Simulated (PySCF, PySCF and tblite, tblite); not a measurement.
# C₇H₁₄: conformers and averaged spectra

Aim: find the conformers of C₇H₁₄ (`CC1CCCCC1`), weigh them, and average their properties.

Computed with tblite 0.8.0 (tight binding) and PySCF 2.14.0 (DFT, with response routines of our own); each step states its level. Atoms count from 0 throughout.

## 1. The starting structure

21 atoms, charge 0, multiplicity 1; geometry from: MMFF94s geometry.

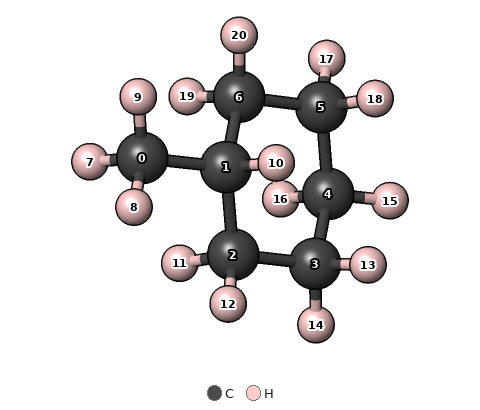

The starting geometry (carbon dark grey, hydrogen pink), atoms numbered.

## 2. GFN2-xTB relaxation, conformer 1

What the job is given:

```
{"job": {"xc": "GFN2-xTB", "basis": "xTB", "kind": "relax"}, "charge": 0, "multiplicity": 1}
C     -2.416800    -0.170500    -0.050000
C     -0.969600     0.045900     0.336000
C     -0.165600    -1.271300     0.216800
C      1.300600    -1.064700     0.543400
C      1.927400     0.036400    -0.277900
C      1.143500     1.342600    -0.163900
C     -0.327200     1.154800    -0.504700
H     -2.508600    -0.477300    -1.090200
H     -2.885400    -0.939800     0.577800
H     -3.001800     0.756500     0.080800
H     -0.944500     0.351900     1.396800
H     -0.265300    -1.657500    -0.808400
H     -0.605000    -2.028400     0.887600
H      1.406100    -0.828600     1.614000
H      1.841100    -2.001000     0.389000
H      2.963200     0.198000     0.042300
H      1.959000    -0.267400    -1.334200
H      1.583200     2.092100    -0.825900
H      1.239600     1.730800     0.868000
H     -0.418600     0.911300    -1.561100
H     -0.864200     2.103000    -0.336600
```

Command:

```
OMP_NUM_THREADS=1 python ens_run.py task.json out
```

The driver reads the study from task.json and runs its stages one after another.

What it wrote:

```text
step      E/eV     max force
  0    -602.77997    0.774
  1    -602.80727    0.189
  2    -602.80978    0.115
  3    -602.81288    0.096
  4    -602.81439    0.095
  5    -602.81660    0.101
  6    -602.81806    0.097
  7    -602.81952    0.105
  8    -602.82070    0.090
  9    -602.82186    0.091
 10    -602.82301    0.093
 11    -602.82424    0.095
 12    -602.82541    0.077
 13    -602.82630    0.067
 14    -602.82679    0.040
 15    -602.82679    0.040
 16    -602.82693    0.037
 17    -602.82723    0.030
 18    -602.82733    0.031
 19    -602.82761    0.032
 20    -602.82776    0.026
 21    -602.82791    0.027
 22    -602.82803    0.023
 23    -602.82815    0.021
 24    -602.82822    0.014
 25    -602.82827    0.015
 26    -602.82831    0.012
 27    -602.82835    0.013
 28    -602.82839    0.013
 29    -602.82843    0.014
 30    -602.82847    0.014
 31    -602.82851    0.013
 32    -602.82854    0.012
 33    -602.82857    0.009
 34    -602.82858    0.007
 35    -602.82859    0.006
 36    -602.82860    0.008
 37    -602.82861    0.007
 38    -602.82861    0.005
 39    -602.82862    0.005
 40    -602.82862    0.004
```

Gain 0.049 eV; displacement 0.05 Å root mean square.

GFN2-xTB relaxation, conformer 2:

What the job is given:

```
{"job": {"xc": "GFN2-xTB", "basis": "xTB", "kind": "relax"}, "charge": 0, "multiplicity": 1}
C      1.940500     0.442600     0.553800
C      1.031700    -0.631700    -0.065700
C     -0.035200    -1.104600     0.934400
C     -1.158400    -0.065900     1.119200
C     -1.769100     0.355900    -0.194700
C     -0.712800     0.855900    -1.181700
C      0.406300    -0.167700    -1.380300
H      2.732000     0.731900    -0.141000
H      1.381200     1.348600     0.812900
H      2.407000     0.075800     1.472400
H      1.679800    -1.497800    -0.278200
H      0.402100    -1.348900     1.902000
H     -0.494700    -2.028900     0.562100
H     -1.935000    -0.500800     1.764300
H     -0.770100     0.813500     1.656800
H     -2.304600    -0.489500    -0.636000
H     -2.509200     1.148300    -0.026300
H     -0.286900     1.794200    -0.813300
H     -1.176900     1.080100    -2.139200
H      1.179300     0.244300    -2.033900
H     -0.016100    -1.038300    -1.888400
```

What it wrote:

```text
step      E/eV     max force
  0    -602.72174    0.822
  1    -602.74140    0.219
  2    -602.74469    0.160
  3    -602.74872    0.130
  4    -602.75078    0.144
  5    -602.75305    0.087
  6    -602.75400    0.055
  7    -602.75472    0.055
  8    -602.75541    0.068
  9    -602.75632    0.079
 10    -602.75734    0.077
 11    -602.75848    0.098
 12    -602.75965    0.097
 13    -602.76076    0.090
 14    -602.76162    0.082
 15    -602.76219    0.041
 16    -602.76254    0.034
 17    -602.76254    0.034
 18    -602.76266    0.028
 19    -602.76283    0.019
 20    -602.76287    0.015
 21    -602.76292    0.013
 22    -602.76294    0.011
 23    -602.76296    0.009
 24    -602.76297    0.007
 25    -602.76298    0.007
 26    -602.76299    0.007
 27    -602.76300    0.007
 28    -602.76301    0.006
 29    -602.76301    0.005
 30    -602.76302    0.005
 31    -602.76302    0.005
 32    -602.76303    0.005
 33    -602.76303    0.004
```

Relaxing gained 0.041 eV and moved the atoms by 0.04 Å on average (rms).

## 3. DFT optimisation, start 1: PBE0-D3(BJ)/def2-SVP

What the job is given:

```
{"job": {"kind": "geom", "xc": "PBE0", "basis": "def2-SVP", "d3": "d3bj", "grid": 1, "maxiter": 40}, "charge": 0, "multiplicity": 1}
C     -2.422093    -0.162805    -0.032689
C     -0.958461     0.042550     0.347234
C     -0.168634    -1.258113     0.195074
C      1.297257    -1.056159     0.566882
C      1.921334     0.035408    -0.296499
C      1.145064     1.339043    -0.140738
C     -0.320642     1.135052    -0.512110
H     -2.504181    -0.473466    -1.072411
H     -2.876271    -0.930115     0.590490
H     -2.984299     0.759805     0.093892
H     -0.910313     0.355618     1.396802
H     -0.235620    -1.598930    -0.841083
H     -0.607724    -2.031773     0.829237
H      1.368178    -0.768918     1.618875
H      1.845180    -1.992345     0.438771
H      2.965081     0.185799    -0.012322
H      1.900622    -0.275180    -1.343869
H      1.584011     2.113221    -0.774014
H      1.212309     1.677502     0.896102
H     -0.390866     0.849457    -1.564637
H     -0.868850     2.071291    -0.383457
```

What it wrote:

```text
step      E/eV     max force
  0     -7474.34401   0.9075
  1     -7474.39973   0.1869
  2     -7474.40115   0.0079
```

It took 38 s on 1 thread of Arm Neoverse V1, shared host; peak memory 0.71 GiB.

The energy fell by 0.057 eV, and the atoms moved 0.03 Å (root mean square).

## 4. DFT optimisation, start 2: PBE0-D3(BJ)/def2-SVP

What the job is given:

```
{"job": {"kind": "geom", "xc": "PBE0", "basis": "def2-SVP", "d3": "d3bj", "grid": 1, "maxiter": 40}, "charge": 0, "multiplicity": 1}
C      1.918939     0.454081     0.556494
C      1.034353    -0.631681    -0.053609
C     -0.053044    -1.102633     0.918289
C     -1.141572    -0.053542     1.127868
C     -1.766073     0.342569    -0.205924
C     -0.696648     0.867244    -1.158255
C      0.392842    -0.180286    -1.370182
H      2.703915     0.735659    -0.142466
H      1.348873     1.344676     0.803122
H      2.388270     0.087753     1.467276
H      1.681388    -1.490447    -0.273814
H      0.401203    -1.361829     1.877443
H     -0.513481    -2.008189     0.514557
H     -1.909679    -0.455953     1.792556
H     -0.719831     0.829784     1.610378
H     -2.249120    -0.530751    -0.651284
H     -2.532762     1.104544    -0.048142
H     -0.260867     1.780502    -0.749797
H     -1.148492     1.120622    -2.120128
H      1.163193     0.216458    -2.035477
H     -0.050328    -1.051637    -1.859377
```

What it wrote:

```text
step      E/eV     max force
  0     -7474.27807   0.6860
  1     -7474.32550   0.1526
  2     -7474.32611   0.0081
```

It took 39 s on 1 thread of Arm Neoverse V1, shared host; peak memory 0.72 GiB.

Relaxing gained 0.048 eV and moved the atoms by 0.02 Å on average (rms).

## 5. Shieldings, conformer 1: PBE0/pcSseg-1

What the job is given:

```
{"job": {"xc": "PBE0", "basis": "pcSseg-1", "kind": "nmr", "pop": true}, "charge": 0, "multiplicity": 1}
C     -2.431672    -0.162947    -0.031406
C     -0.968659     0.037373     0.333331
C     -0.167459    -1.259195     0.206771
C      1.304044    -1.066274     0.556221
C      1.935483     0.041210    -0.280364
C      1.150689     1.342532    -0.155090
C     -0.320388     1.142275    -0.502133
H     -2.533389    -0.480674    -1.082775
H     -2.901421    -0.936626     0.596275
H     -3.008455     0.767341     0.091736
H     -0.918416     0.353585     1.393844
H     -0.251390    -1.624772    -0.834318
H     -0.615223    -2.040432     0.844108
H      1.390068    -0.804639     1.626634
H      1.855539    -2.011568     0.424304
H      2.986841     0.194904     0.013151
H      1.951316    -0.270850    -1.340752
H      1.592269     2.122383    -0.796945
H      1.229942     1.714437     0.882737
H     -0.410632     0.873381    -1.571760
H     -0.878005     2.085499    -0.374039
```

What it wrote:

```text
coarse grid: 16288 points
cycle   1  E = -274.7181361172  dE =  5.922e-01  |g| = 4.352e-01  |ddm| = 3.848e+00
cycle   2  E = -274.6982661882  dE =  1.987e-02  |g| = 5.307e-01  |ddm| = 8.993e-01
cycle   3  E = -274.7723313871  dE = -7.407e-02  |g| = 4.517e-02  |ddm| = 5.184e-01
cycle   4  E = -274.7726973553  dE = -3.660e-04  |g| = 1.896e-02  |ddm| = 5.872e-02
cycle   5  E = -274.7727760910  dE = -7.874e-05  |g| = 5.001e-03  |ddm| = 1.797e-02
cycle   6  E = -274.7727820061  dE = -5.915e-06  |g| = 4.102e-04  |ddm| = 4.272e-03
final grid: 153664 points
cycle   7  E = -274.8169392503  dE = -4.883e-05  |g| = 8.708e-03  |ddm| = 3.514e-02
cycle   8  E = -274.8169287944  dE =  1.046e-05  |g| = 1.088e-02  |ddm| = 1.755e-02
cycle   9  E = -274.8169593701  dE = -3.058e-05  |g| = 6.662e-04  |ddm| = 9.925e-03
cycle  10  E = -274.8169594619  dE = -9.180e-08  |g| = 2.057e-04  |ddm| = 8.258e-04
cycle  11  E = -274.8169594716  dE = -9.626e-09  |g| = 4.160e-05  |ddm| = 1.673e-04
cycle  12  E = -274.8169594720  dE = -4.093e-10  |g| = 6.358e-06  |ddm| = 4.785e-05
converged SCF energy = -274.8169594720

GIAO shielding tensors (ppm)
atom      isotropic    diamagn.    paramagn.     s11        s22        s33       span
  0 C      159.554     244.985     -85.431    141.884    149.884    186.894     45.010
  1 C      150.036     246.306     -96.269    144.242    146.233    159.634     15.392
  2 C      147.192     247.371    -100.179    137.362    144.673    159.542     22.181
  3 C      155.500     246.006     -90.506    152.100    156.191    158.209      6.109
  4 C      155.949     246.417     -90.468    151.456    156.549    159.840      8.384
  5 C      155.497     246.000     -90.503    152.094    156.178    158.218      6.124
  6 C      147.179     247.382    -100.203    137.383    144.605    159.547     22.164
  7 H       30.640      29.349       1.290     27.047     28.701     36.171      9.124
  8 H       30.237      28.667       1.570     25.914     27.730     37.067     11.153
  9 H       30.238      28.668       1.570     25.914     27.737     37.064     11.150
 10 H       30.265      32.543      -2.277     26.527     29.478     34.791      8.264
 11 H       30.560      31.706      -1.146     26.885     29.781     35.015      8.130
 12 H       29.771      31.164      -1.394     24.826     28.959     35.527     10.701
 13 H       30.090      30.434      -0.344     26.292     28.118     35.861      9.569
 14 H       29.661      29.193       0.468     24.654     27.566     36.763     12.109
 15 H       29.738      28.752       0.986     24.990     27.428     36.796     11.806
 16 H       30.230      30.108       0.121     26.715     27.942     36.032      9.318
 17 H       29.661      29.191       0.470     24.654     27.566     36.762     12.108
 18 H       30.089      30.431      -0.342     26.289     28.117     35.861      9.571
 19 H       30.560      31.709      -1.149     26.884     29.783     35.012      8.127
 20 H       29.772      31.167      -1.395     24.827     28.962     35.526     10.699
```

It took 28 s on 1 thread of Arm Neoverse V1, shared host; peak memory 1 GiB.

Key values: HOMO -8.28 eV, LUMO 1.50 eV; dipole 0.09 D.

## 6. Single-point energy, conformer 1: PBE0/def2-TZVP

Changed since step 5:

```diff
@@ -1,2 +1,2 @@
-{"job": {"xc": "PBE0", "basis": "pcSseg-1", "kind": "nmr", "pop": true}, "charge": 0, "multiplicity": 1}
+{"job": {"xc": "PBE0", "basis": "def2-TZVP", "kind": "sp"}, "charge": 0, "multiplicity": 1}
 C     -2.431672    -0.162947    -0.031406
```

What it wrote:

```text
coarse grid: 16288 points
cycle   1  E = -274.9040884007  dE =  5.793e-01  |g| = 4.651e-01  |ddm| = 3.079e+00
cycle   2  E = -274.8758905971  dE =  2.820e-02  |g| = 5.817e-01  |ddm| = 9.761e-01
cycle   3  E = -274.9639316055  dE = -8.804e-02  |g| = 5.430e-02  |ddm| = 5.992e-01
cycle   4  E = -274.9644656085  dE = -5.340e-04  |g| = 2.553e-02  |ddm| = 6.172e-02
cycle   5  E = -274.9646104141  dE = -1.448e-04  |g| = 5.650e-03  |ddm| = 1.962e-02
cycle   6  E = -274.9646177914  dE = -7.377e-06  |g| = 5.767e-04  |ddm| = 4.526e-03
final grid: 153664 points
cycle   7  E = -274.9469499155  dE = -1.060e-04  |g| = 8.942e-03  |ddm| = 1.115e-01
cycle   8  E = -274.9469388658  dE =  1.105e-05  |g| = 1.105e-02  |ddm| = 1.942e-02
cycle   9  E = -274.9469700687  dE = -3.120e-05  |g| = 8.759e-04  |ddm| = 9.703e-03
cycle  10  E = -274.9469702310  dE = -1.623e-07  |g| = 2.958e-04  |ddm| = 1.080e-03
cycle  11  E = -274.9469702503  dE = -1.929e-08  |g| = 6.887e-05  |ddm| = 2.383e-04
cycle  12  E = -274.9469702514  dE = -1.108e-09  |g| = 9.444e-06  |ddm| = 7.330e-05
cycle  13  E = -274.9469702514  dE = -1.830e-11  |g| = 4.007e-06  |ddm| = 1.238e-05
converged SCF energy = -274.9469702514
```

Wall time 28 s (1 thread of Arm Neoverse V1, shared host); peak memory 1.1 GiB.

Key values: HOMO -8.20 eV, LUMO 1.18 eV; dipole 0.12 D.

## 7. Shieldings, conformer 2: PBE0/pcSseg-1

What the job is given:

```
{"job": {"xc": "PBE0", "basis": "pcSseg-1", "kind": "nmr", "pop": false}, "charge": 0, "multiplicity": 1}
C      1.928730     0.452450     0.558030
C      1.038625    -0.627518    -0.051047
C     -0.049342    -1.103676     0.920433
C     -1.151698    -0.068204     1.128385
C     -1.768067     0.359103    -0.200053
C     -0.703867     0.859193    -1.171741
C      0.396476    -0.180072    -1.370870
H      2.726289     0.747185    -0.142173
H      1.367561     1.363950     0.815868
H      2.409398     0.092556     1.481379
H      1.687582    -1.492712    -0.273582
H      0.404592    -1.381821     1.886543
H     -0.503721    -2.025742     0.515285
H     -1.927074    -0.473988     1.798605
H     -0.740921     0.818832     1.642153
H     -2.287292    -0.506854    -0.650312
H     -2.537737     1.131491    -0.038415
H     -0.268604     1.797486    -0.784913
H     -1.159920     1.114620    -2.142247
H      1.171112     0.205813    -2.054805
H     -0.041045    -1.065146    -1.866994
```

What it wrote:

```text
coarse grid: 16288 points
cycle   1  E = -274.7128696488  dE =  5.835e-01  |g| = 4.396e-01  |ddm| = 3.836e+00
cycle   2  E = -274.6886059614  dE =  2.426e-02  |g| = 5.518e-01  |ddm| = 9.094e-01
cycle   3  E = -274.7677140400  dE = -7.911e-02  |g| = 4.708e-02  |ddm| = 5.316e-01
cycle   4  E = -274.7681318419  dE = -4.178e-04  |g| = 1.581e-02  |ddm| = 5.841e-02
cycle   5  E = -274.7681824031  dE = -5.056e-05  |g| = 5.821e-03  |ddm| = 1.627e-02
cycle   6  E = -274.7681903722  dE = -7.969e-06  |g| = 4.990e-04  |ddm| = 4.905e-03
final grid: 153664 points
cycle   7  E = -274.8138772457  dE = -7.162e-05  |g| = 9.669e-03  |ddm| = 4.337e-02
cycle   8  E = -274.8138630023  dE =  1.424e-05  |g| = 1.232e-02  |ddm| = 1.939e-02
cycle   9  E = -274.8139018063  dE = -3.880e-05  |g| = 7.913e-04  |ddm| = 1.111e-02
cycle  10  E = -274.8139019358  dE = -1.295e-07  |g| = 2.012e-04  |ddm| = 1.013e-03
cycle  11  E = -274.8139019442  dE = -8.374e-09  |g| = 7.148e-05  |ddm| = 1.913e-04
cycle  12  E = -274.8139019454  dE = -1.203e-09  |g| = 8.435e-06  |ddm| = 6.986e-05
cycle  13  E = -274.8139019454  dE = -1.990e-11  |g| = 1.893e-06  |ddm| = 1.436e-05
converged SCF energy = -274.8139019454

GIAO shielding tensors (ppm)
atom      isotropic    diamagn.    paramagn.     s11        s22        s33       span
  0 C      165.763     246.958     -81.194    141.665    169.696    185.929     44.265
  1 C      154.980     245.089     -90.110    153.080    153.550    158.309      5.229
  2 C      150.321     246.363     -96.041    142.784    149.277    158.903     16.119
  3 C      161.734     246.223     -84.489    153.549    160.518    171.137     17.588
  4 C      155.030     246.113     -91.083    150.998    156.315    157.777      6.779
  5 C      161.733     246.215     -84.482    153.553    160.531    171.116     17.563
  6 C      150.333     246.360     -96.027    142.841    149.261    158.897     16.056
  7 H       30.480      29.357       1.122     26.076     27.918     37.446     11.370
  8 H       29.752      30.428      -0.676     25.595     30.006     33.656      8.061
  9 H       30.481      29.361       1.121     26.077     27.922     37.445     11.368
 10 H       29.641      31.372      -1.731     25.640     27.101     36.183     10.543
 11 H       29.916      30.640      -0.723     25.631     28.043     36.075     10.444
 12 H       29.843      30.947      -1.103     26.030     27.861     35.638      9.609
 13 H       29.995      29.225       0.770     24.933     27.685     37.366     12.434
 14 H       29.825      30.547      -0.722     26.262     28.602     34.612      8.350
 15 H       30.144      29.972       0.172     26.303     28.114     36.015      9.712
 16 H       29.705      28.941       0.764     25.020     27.417     36.679     11.660
 17 H       29.826      30.543      -0.718     26.264     28.600     34.614      8.350
 18 H       29.995      29.223       0.771     24.933     27.684     37.367     12.433
 19 H       29.915      30.634      -0.719     25.628     28.041     36.077     10.449
 20 H       29.844      30.946      -1.102     26.032     27.862     35.637      9.605
```

Wall time 28 s (1 thread of Arm Neoverse V1, shared host); peak memory 1 GiB.

In short: HOMO -8.26 eV, LUMO 1.31 eV; dipole 0.04 D.

## 8. Single-point energy, conformer 2: PBE0/def2-TZVP

Changed since step 7:

```diff
@@ -1,2 +1,2 @@
-{"job": {"xc": "PBE0", "basis": "pcSseg-1", "kind": "nmr", "pop": false}, "charge": 0, "multiplicity": 1}
+{"job": {"xc": "PBE0", "basis": "def2-TZVP", "kind": "sp"}, "charge": 0, "multiplicity": 1}
 C      1.928730     0.452450     0.558030
```

What it wrote:

```text
coarse grid: 16288 points
cycle   1  E = -274.8973133198  dE =  5.712e-01  |g| = 4.696e-01  |ddm| = 3.097e+00
cycle   2  E = -274.8635617396  dE =  3.375e-02  |g| = 6.054e-01  |ddm| = 1.001e+00
cycle   3  E = -274.9578029720  dE = -9.424e-02  |g| = 5.666e-02  |ddm| = 6.174e-01
cycle   4  E = -274.9584282517  dE = -6.253e-04  |g| = 2.177e-02  |ddm| = 6.419e-02
cycle   5  E = -274.9585288747  dE = -1.006e-04  |g| = 6.532e-03  |ddm| = 1.866e-02
cycle   6  E = -274.9585386831  dE = -9.808e-06  |g| = 6.817e-04  |ddm| = 4.830e-03
final grid: 153664 points
cycle   7  E = -274.9435295677  dE = -1.437e-04  |g| = 9.748e-03  |ddm| = 1.953e-01
cycle   8  E = -274.9435169135  dE =  1.265e-05  |g| = 1.199e-02  |ddm| = 2.590e-02
cycle   9  E = -274.9435530962  dE = -3.618e-05  |g| = 1.158e-03  |ddm| = 1.055e-02
cycle  10  E = -274.9435533956  dE = -2.994e-07  |g| = 2.933e-04  |ddm| = 1.836e-03
cycle  11  E = -274.9435534131  dE = -1.742e-08  |g| = 1.106e-04  |ddm| = 3.707e-04
cycle  12  E = -274.9435534159  dE = -2.808e-09  |g| = 1.356e-05  |ddm| = 1.213e-04
cycle  13  E = -274.9435534159  dE = -4.729e-11  |g| = 3.644e-06  |ddm| = 2.663e-05
converged SCF energy = -274.9435534159
```

Run time: 30 s. Hardware: 1 thread of Arm Neoverse V1, shared host; peak memory 1.1 GiB.

Key values: HOMO -8.20 eV, LUMO 1.02 eV; dipole 0.07 D.

(Part 1 of 2 ends here.)
